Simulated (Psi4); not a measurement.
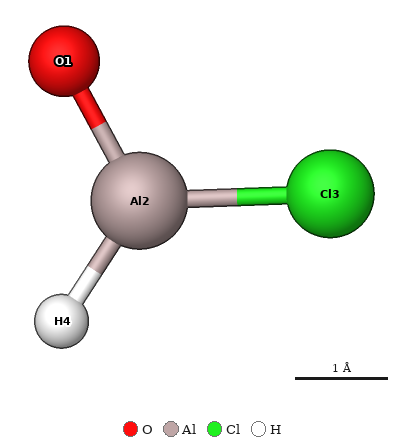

*The structure (ball-and-stick view, seen on its broad side; atoms are numbered from 1 in the order of the input). Sticks mark near contacts.*

Bond lengths as drawn: Al–Cl 2.08 Å, Al–H 1.57 Å and Al–O 1.73 Å.

**AlHClO: single-point calculation (part 1 of 2)**

System: AlHClO, multiplicity 2, SMILES [O][AlH][Cl].
Method: HF/CBS, UHF (Psi4 1.11).

The geometry comes from this level: PBE0-D4/def2-TZVP.

Input (alclho.py)
```python
import psi4

psi4.set_memory('1600 MB')
psi4.set_num_threads(1)
psi4.set_output_file('psi4.out', False)

m = psi4.geometry("""
0 2
O      0.54915441    -1.95756729     2.55226410
Al     0.22374357     0.09259658     0.02947973
Cl    -2.97291714    -0.39797632    -2.20871189
H      2.30489895     2.14918552    -0.41158235
units au
no_reorient
no_com
""")

options = {'reference': 'uhf', 'scf_type': 'disk_df', 'freeze_core': True, 'qc_module': 'detci'}
psi4.set_options(options)

e_tot = psi4.energy("scf/jun-cc-pv[dt]z")
print(f'total energy {e_tot:.8f} hartree = {e_tot * 27.211386:.5f} eV')
for k, v in sorted(psi4.core.scalar_variables().items()):
    print(f'{k:45s} {v:18.10f}')
```

Machine: 1 thread of Intel Xeon @ 2.50GHz (Skylake/Cascade Lake), 64 GiB of memory available, shared host.

Launch command:
```bash
python alclho.py
```

The program's output
```
Psi4 1.11 release

  //>>>>>>>>>>>>>>>>>>>>>>>>>>>>>>>>>>>//
  //          CBS Computations         //
  //<<<<<<<<<<<<<<<<<<<<<<<<<<<<<<<<<<<//

    -----------------------------------------------------------------------
                               Psi4 1.11 release

    h
    h
    h

    -----------------------------------------------------------------------

    Memory:     1.5 GiB
    Threads:    1
                ecpint, einsums, f̶o̶r̶t̶e̶, gauxc, gcp, g̶d̶m̶a̶, geometric, g̶p̶u̶_̶d̶f̶c̶c̶,
                i̶n̶t̶e̶g̶r̶a̶t̶o̶r̶x̶x̶, i̶p̶i̶, libefp, m̶d̶i̶, m̶p̶2̶d̶, m̶r̶c̶c̶, ooo,
                o̶p̶e̶n̶f̶e̶r̶m̶i̶o̶n̶p̶s̶i̶4̶, pcmsolver, p̶s̶i̶4̶f̶o̶c̶k̶c̶i̶, p̶s̶i̶x̶a̶s̶,
                p̶y̶e̶i̶n̶s̶u̶m̶s̶, r̶e̶s̶p̶, s̶i̶m̶i̶n̶t̶, s̶n̶s̶m̶p̶2̶,
                v̶2̶r̶d̶m̶_̶c̶a̶s̶s̶c̶f̶

   => Loading Basis Set <=

    Name: JUN-CC-PVTZ
    Role: ORBITAL
    Keyword: BASIS

         ---------------------------------------------------------
                                   SCF
                              UHF Reference
                        1 Threads,   1525 MiB Core
         ---------------------------------------------------------

  ==> Geometry <==

    Molecular point group: c1
    Full point group: C1

    Geometry (in Bohr), charge = 0, multiplicity = 2:

       Center              X                  Y                   Z               Mass
    ------------   -----------------  -----------------  -----------------  -----------------
         O            0.549154410000    -1.957567290000     2.552264100000    15.994914619570
         AL           0.223743570000     0.092596580000     0.029479730000    26.981538530000
         CL          -2.972917140000    -0.397976320000    -2.208711890000    34.968852682000
         H            2.304898950000     2.149185520000    -0.411582350000     1.007825032230

  Running in c1 symmetry.

  Rotational constants: A =      0.51488  B =      0.10937  C =      0.09022 [cm^-1]
  Rotational constants: A =  15435.59253  B =   3278.82497  C =   2704.81524 [MHz]
  Nuclear repulsion =  118.890581435039707

  Charge       = 0
  Multiplicity = 2
  Electrons    = 39
  Nalpha       = 20
  Nbeta        = 19

  ==> Algorithm <==

  SCF Algorithm Type is DISK_DF.
  DIIS enabled.
  MOM disabled.
  Fractional occupation disabled.
  Guess Type is SAD.
  Energy threshold   = 1.00e-06
  Density threshold  = 1.00e-06
  Integral threshold = 1.00e-12

  ==> Primary Basis <==

  Basis Set: JUN-CC-PVTZ
    Blend: JUN-CC-PVTZ
    Number of shells: 49
    Number of basis functions: 139
    Number of Cartesian functions: 158
    Spherical Harmonics?: true
    Max angular momentum: 3

   => Loading Basis Set <=

    Name: (JUN-CC-PVTZ AUX)
    Role: JKFIT
    Keyword: DF_BASIS_SCF

  ==> Integral Setup <==

  ==> DiskDFJK: Density-Fitted J/K Matrices <==

    J tasked:                  Yes
    K tasked:                  Yes
    wK tasked:                  No
    Integrals threads:           1
    Memory [MiB]:             1144
    Algorithm:                Core
    Integral Cache:           NONE
    Schwarz Cutoff:          1E-12
    Fitting Condition:       1E-10

   => Auxiliary Basis Set <=

  Basis Set: (JUN-CC-PVTZ AUX)
    Blend: JUN-CC-PVTZ-JKFIT
    Number of shells: 121
    Number of basis functions: 399
    Number of Cartesian functions: 481
    Spherical Harmonics?: true
    Max angular momentum: 4

  Minimum eigenvalue in the overlap matrix is 5.2096909856E-04.
  Reciprocal condition number of the overlap matrix is 8.2503090481E-05.
    Using symmetric orthogonalization.

  ==> Pre-Iterations <==

  SCF Guess: Superposition of Atomic Densities via on-the-fly atomic UHF (no occupation information).

   -------------------------
    Irrep   Nso     Nmo
   -------------------------
     A        139     139
   -------------------------
    Total     139     139
   -------------------------

  ==> Iterations <==

                           Total Energy        Delta E     RMS |[F,P]|

   @DF-UHF iter SAD:  -775.80644204055670   -7.75806e+02   0.00000e+00
   @DF-UHF iter   1:  -776.52107755813040   -7.14636e-01   5.42232e-03 DIIS/ADIIS
   @DF-UHF iter   2:  -776.11253973542341    4.08538e-01   9.27983e-03 DIIS/ADIIS
   @DF-UHF iter   3:  -776.90477275968794   -7.92233e-01   1.52835e-03 DIIS/ADIIS
   @DF-UHF iter   4:  -776.96086873948741   -5.60960e-02   9.57687e-04 DIIS/ADIIS
   @DF-UHF iter   5:  -776.98686582512971   -2.59971e-02   2.30314e-04 DIIS/ADIIS
   @DF-UHF iter   6:  -776.98864461323433   -1.77879e-03   1.74209e-04 DIIS/ADIIS
   @DF-UHF iter   7:  -776.99002413845324   -1.37953e-03   1.47577e-04 DIIS/ADIIS
   @DF-UHF iter   8:  -776.99144631971535   -1.42218e-03   9.49832e-05 DIIS
   @DF-UHF iter   9:  -776.99246833700761   -1.02202e-03   7.30415e-05 DIIS
   @DF-UHF iter  10:  -776.99343282438838   -9.64487e-04   4.79799e-05 DIIS
   @DF-UHF iter  11:  -776.99393720088767   -5.04376e-04   3.05820e-05 DIIS
   @DF-UHF iter  12:  -776.99399805544726   -6.08546e-05   1.76928e-05 DIIS
   @DF-UHF iter  13:  -776.99403547633983   -3.74209e-05   8.12333e-06 DIIS
   @DF-UHF iter  14:  -776.99403685687776   -1.38054e-06   3.04500e-06 DIIS
   @DF-UHF iter  15:  -776.99403708438342   -2.27506e-07   1.10920e-06 DIIS
   @DF-UHF iter  16:  -776.99403711147966   -2.70962e-08   3.19769e-07 DIIS
  Energy and wave function converged.

  ==> Post-Iterations <==

   @Spin Contamination Metric:   8.063607201E-03
   @S^2 Expected:                7.500000000E-01
   @S^2 Observed:                7.580636072E-01
   @S   Expected:                5.000000000E-01
   @S   Observed:                5.000000000E-01

    Orbital Energies [Eh]
    ---------------------

    Alpha Occupied:

       1A   -104.836279     2A    -58.528449     3A    -20.614476
       4A    -10.562694     5A     -8.029191     6A     -8.028202
       7A     -8.028172     8A     -4.941684     9A     -3.257298
      10A     -3.256090    11A     -3.254923    12A     -1.342005
      13A     -1.093902    14A     -0.649193    15A     -0.626498
      16A     -0.552735    17A     -0.551510    18A     -0.498621
      19A     -0.484008    20A     -0.471683

    Alpha Virtual:

      21A      0.024112    22A      0.034516    23A      0.034569
      24A      0.036026    25A      0.070220    26A      0.087975
      27A      0.097815    28A      0.107700    29A      0.111795
      30A      0.120070    31A      0.124723    32A      0.140113
      33A      0.152902    34A      0.155074    35A      0.171976
      36A      0.208350    37A      0.229042    38A      0.247471
      39A      0.255521    40A      0.264886    41A      0.307252
      42A      0.317126    43A      0.328960    44A      0.329090
      45A      0.339111    46A      0.349304    47A      0.361498
      48A      0.414460    49A      0.414611    50A      0.445669
      51A      0.478677    52A      0.500554    53A      0.538049
      54A      0.554775    55A      0.642221    56A      0.657813
      57A      0.672539    58A      0.717196    59A      0.762124
      60A      0.777451    61A      0.783530    62A      0.821307
      63A      0.836109    64A      0.856041    65A      0.857694
      66A      0.900727    67A      0.908944    68A      0.917506
      69A      0.922326    70A      0.932675    71A      0.988417
      72A      0.994188    73A      1.006392    74A      1.015847
      75A      1.045484    76A      1.063412    77A      1.117401
      78A      1.157134    79A      1.198482    80A      1.233676
      81A      1.285609    82A      1.311025    83A      1.315988
      84A      1.337719    85A      1.397206    86A      1.462221
      87A      1.555542    88A      1.685743    89A      1.980957
      90A      2.159583    91A      2.173849    92A      2.282486
      93A      2.301989    94A      2.386706    95A      2.407918
      96A      2.422922    97A      2.423642    98A      2.483738
      99A      2.499603   100A      2.530162   101A      2.547198
     102A      2.558601   103A      2.571536   104A      2.637268
     105A      2.659886   106A      2.705093   107A      2.736384
     108A      2.777724   109A      2.791339   110A      2.909353
     111A      2.997705   112A      3.166890   113A      3.423348
     114A      3.589969   115A      3.595692   116A      3.741548
     117A      3.960476   118A      4.021293   119A      4.109705
     120A      4.232864   121A      4.284257   122A      4.302437
     123A      4.467730   124A      4.711281   125A      4.842527
     126A      5.517684   127A      5.520840   128A      5.556577
     129A      5.574264   130A      5.681726   131A      5.731064
     132A      5.754638   133A      5.811007   134A      6.998181
     135A      7.017714   136A      7.123834   137A      7.162206
     138A      7.279242   139A     10.340661

    Beta Occupied:

       1A   -104.836164     2A    -58.528905     3A    -20.576424
       4A    -10.562572     5A     -8.028864     6A     -8.028165
       7A     -8.027956     8A     -4.942429     9A     -3.257968
      10A     -3.256682    11A     -3.255702    12A     -1.177760
      13A     -1.092389    14A     -0.602934    15A     -0.531260
      16A     -0.505836    17A     -0.502150    18A     -0.480249
      19A     -0.468073

    Beta Virtual:

      20A      0.024591    21A      0.028513    22A      0.034637
      23A      0.036304    24A      0.056103    25A      0.070534
      26A      0.088337    27A      0.106103    28A      0.108678
      29A      0.112076    30A      0.120165    31A      0.131488
      32A      0.145479    33A      0.152853    34A      0.156308
      35A      0.173103    36A      0.228463    37A      0.238176
      38A      0.248317    39A      0.256885    40A      0.270350
      41A      0.307740    42A      0.318478    43A      0.328559
      44A      0.339201    45A      0.350128    46A      0.350227
      47A      0.384203    48A      0.415409    49A      0.421425
      50A      0.448345    51A      0.481007    52A      0.501086
      53A      0.549006    54A      0.560695    55A      0.644962
      56A      0.667577    57A      0.681433    58A      0.723355
      59A      0.781305    60A      0.782320    61A      0.784888
      62A      0.829524    63A      0.844709    64A      0.857595
      65A      0.863165    66A      0.906200    67A      0.910633
      68A      0.922002    69A      0.922425    70A      0.934863
      71A      0.990230    72A      0.999212    73A      1.007499
      74A      1.015751    75A      1.055896    76A      1.100856
      77A      1.122892    78A      1.173053    79A      1.198719
      80A      1.243745    81A      1.286678    82A      1.326414
      83A      1.339082    84A      1.343299    85A      1.420266
      86A      1.469291    87A      1.565962    88A      1.689174
      89A      2.002597    90A      2.234035    91A      2.253386
      92A      2.292188    93A      2.329666    94A      2.386560
      95A      2.415646    96A      2.423213    97A      2.449754
      98A      2.484450    99A      2.500584   100A      2.530905
     101A      2.547352   102A      2.566113   103A      2.571810
     104A      2.640721   105A      2.671913   106A      2.705184
     107A      2.739361   108A      2.777932   109A      2.793329
     110A      2.911666   111A      2.999749   112A      3.169389
     113A      3.426238   114A      3.592796   115A      3.596194
     116A      3.742188   117A      3.962870   118A      4.027328
     119A      4.113280   120A      4.233641   121A      4.328398
     122A      4.330733   123A      4.544982   124A      4.735617
     125A      4.847035   126A      5.564288   127A      5.576709
     128A      5.589234   129A      5.615189   130A      5.706642
     131A      5.740086   132A      5.798697   133A      5.838933
     134A      7.084985   135A      7.105641   136A      7.142037
     137A      7.244140   138A      7.310917   139A     10.377926

    Final Occupation by Irrep:
              A
    DOCC [    19 ]
    SOCC [     1 ]
    NA   [    20 ]
    NB   [    19 ]

  @DF-UHF Final Energy:  -776.99403711147966

   => Energetics <=

    Nuclear Repulsion Energy =            118.8905814350397065
    One-Electron Energy =               -1313.4991186646286678
    Two-Electron Energy =                 417.6145001181093903
    Total Energy =                       -776.9940371114796562

  UHF NO Occupations:
  HONO-2 :   18  A 1.9986206
  HONO-1 :   19  A 1.9980884
  HONO-0 :   20  A 1.0000000
  LUNO+0 :   21  A 0.0019116
  LUNO+1 :   22  A 0.0013794
  LUNO+2 :   23  A 0.0006376
  LUNO+3 :   24  A 0.0001010

Computation Completed
```

Cost: the Psi4 run behind this (4 atoms in its input) needed 8.7 s of wall time on one thread of Intel Xeon Platinum 8259CL (Skylake/Cascade Lake). The machine was shared, so the time is rough.
